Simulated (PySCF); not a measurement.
## C5H9ClO2: NMR shielding calculation

System: C5H9ClO2.
Method: GIAO HF/pcSseg-1 NMR shielding, non-relativistic, IEF-PCM water (PySCF 2.14.0).

The geometry comes from this level: GFN2-xTB. Figures and captions count atoms from 1; the log counts them from 0 in places.

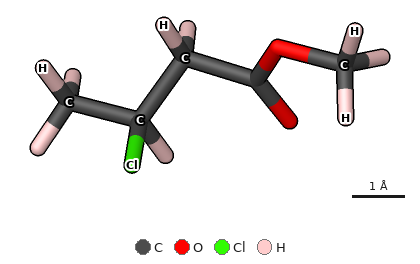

**Figure 1.** The structure (stick view, seen at a tilt). Bond lengths as drawn: C–C 1.52 Å, C–Cl 1.80 Å, C–H 1.09 Å and C–O 1.20 to 1.42 Å.

**The input**
```
{"job": {"xc": "HF", "basis": "pcSseg-1", "solvent": "water", "grid": 1, "kind": "nmr", "pop": false}, "charge": 0, "multiplicity": 1}
C      3.136485    -0.666093    -0.046123
O      1.859449    -0.380955     0.511222
C      0.999879     0.261352    -0.279197
O      1.249518     0.618488    -1.398802
C     -0.327216     0.488380     0.421034
C     -1.475484     0.034737    -0.474019
C     -2.837861     0.348032     0.113129
Cl    -1.330236    -1.740292    -0.710610
H      3.034343    -1.356979    -0.885003
H      3.722249    -1.117342     0.750134
H      3.608073     0.252210    -0.401275
H     -0.331905    -0.047656     1.369757
H     -0.430416     1.559602     0.609753
H     -1.359465     0.474784    -1.468000
H     -2.952202     1.424643     0.220235
H     -3.624620    -0.022907    -0.538436
H     -2.947589    -0.117975     1.089456
```

The first line tells a small driver script what to run in PySCF; the rest is the geometry in Å.

Machine: 1 CPU thread, shared host.

Launch command:
```bash
OMP_NUM_THREADS=1 python <driver script> task.json out
```

**Log**
```
final grid: 64824 points
cycle   1  E = -803.5595486786  dE =  1.726e+00  |g| = 8.985e-01  |ddm| = 3.452e+00
cycle   2  E = -803.6950876759  dE = -1.355e-01  |g| = 5.784e-01  |ddm| = 9.235e-01
cycle   3  E = -803.7556044616  dE = -6.052e-02  |g| = 8.309e-02  |ddm| = 3.803e-01
cycle   4  E = -803.7578262152  dE = -2.222e-03  |g| = 3.199e-02  |ddm| = 1.061e-01
cycle   5  E = -803.7580939442  dE = -2.677e-04  |g| = 8.153e-03  |ddm| = 3.236e-02
cycle   6  E = -803.7581281230  dE = -3.418e-05  |g| = 4.042e-03  |ddm| = 1.310e-02
cycle   7  E = -803.7581375106  dE = -9.388e-06  |g| = 1.406e-03  |ddm| = 7.456e-03
cycle   8  E = -803.7581389815  dE = -1.471e-06  |g| = 4.780e-04  |ddm| = 2.954e-03
cycle   9  E = -803.7581391281  dE = -1.466e-07  |g| = 1.475e-04  |ddm| = 9.349e-04
cycle  10  E = -803.7581391388  dE = -1.070e-08  |g| = 3.455e-05  |ddm| = 2.563e-04
cycle  11  E = -803.7581391396  dE = -8.324e-10  |g| = 1.031e-05  |ddm| = 7.731e-05
converged SCF energy = -803.7581391396

GIAO shielding tensors (ppm)
atom      isotropic    diamagn.    paramagn.     s11        s22        s33       span
  0 C      142.156     239.103     -96.947    115.907    126.268    184.293     68.385
  1 O      171.649     403.368    -231.719    -16.543    254.491    277.000    293.543
  2 C        7.504     251.825    -244.321    -97.135     28.717     90.931    188.066
  3 O      -45.257     404.663    -449.920   -308.053   -185.760    358.043    666.096
  4 C      146.697     247.334    -100.637    133.792    141.107    165.191     31.400
  5 C      136.846     245.647    -108.801    109.834    133.272    167.431     57.597
  6 C      167.448     243.273     -75.825    147.428    163.122    191.793     44.365
  7 Cl     873.624    1148.875    -275.251    740.148    795.161   1085.562    345.414
  8 H       28.222      27.889       0.333     23.904     26.607     34.155     10.251
  9 H       28.067      26.882       1.185     23.685     26.100     34.418     10.733
 10 H       28.042      27.204       0.837     24.045     25.829     34.252     10.207
 11 H       29.441      31.890      -2.449     25.751     29.707     32.867      7.116
 12 H       29.313      30.981      -1.668     24.933     28.126     34.879      9.946
 13 H       27.676      31.186      -3.510     24.240     25.834     32.954      8.714
 14 H       30.522      28.119       2.403     25.425     27.637     38.504     13.079
 15 H       30.243      28.138       2.105     25.430     28.025     37.273     11.843
 16 H       30.490      28.732       1.757     26.430     28.893     36.146      9.716
```

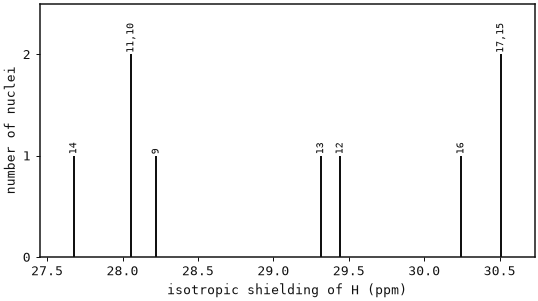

**Figure 2.** Isotropic shieldings of the hydrogen nuclei in this fixed geometry, labelled by atom number; shielding grows to the right, so chemical shift grows to the left. The least shielded is H14 (27.7 ppm), the most shielded H15 (30.5 ppm).

**Results in brief**

| quantity | value |
| --- | --- |
| outcome | converged |
| total energy | −803.758139 hartree |
| HOMO | −12.02 eV |
| LUMO | 4.33 eV |
| dipole moment | 3.43 D |
| isotropic shielding, C | 7.5 to 167.4 ppm |
| isotropic shielding, O | −45.3 to 171.6 ppm |
| isotropic shielding, Cl | 873.6 ppm |
| isotropic shielding, H | 27.7 to 30.5 ppm |
| wall time | 12 s |
| peak memory | 0.93 GiB |

Hardware used: one thread of AMD EPYC 7B13. The machine was shared with other jobs.
